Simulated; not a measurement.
# Tunnelling through a barrier: Cu/hBN/Cu

Runs of a Cu/hBN/Cu, by PBE; each point is a run of its own. The parts are Cu fcc (111), hBN sheets and Cu fcc (111). To fit on one net, parts of the stack are strained in the plane by up to 2.3 %. Both spins are treated alike. The vertical scale is logarithmic.

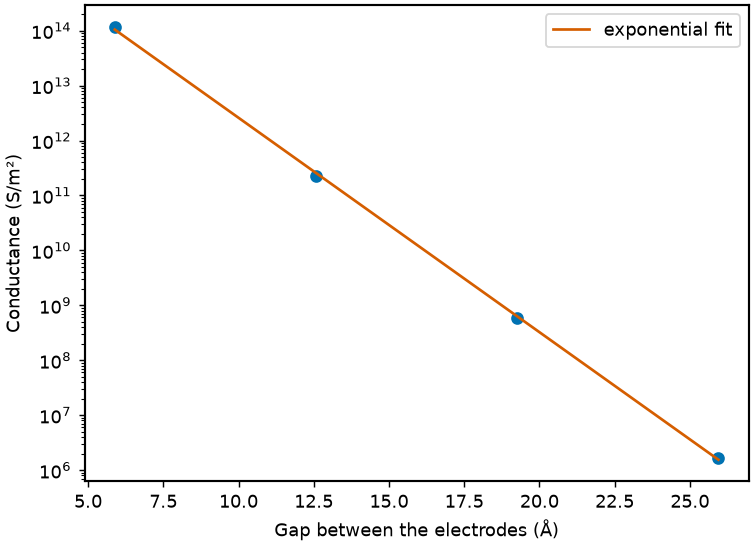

The conductance falls by a factor e for every 1.11 Å, which is a decay of β = 0.90 per Å. Single conductances are uncertain: the largest of the program's own error estimates, for the mesh of k-points, reaches 15 %, and others add to it.

Unless a measurement is named, the values are calculated.

Measured cost of this study's runs, whether or not they are used above (SCF and transmission, PBE, k-mesh 12×12×1, cutoff 420 eV), all on 4 threads of Arm Neoverse V1, shared host:

| formula | atoms | wall time |
| --- | --- | --- |
| Cu16BN | 18 | 87 s |
| Cu16B3N3 | 22 | 1.7 min |
| Cu16B5N5 | 26 | 2 min |
| Cu16B7N7 | 30 | 2.2 min |
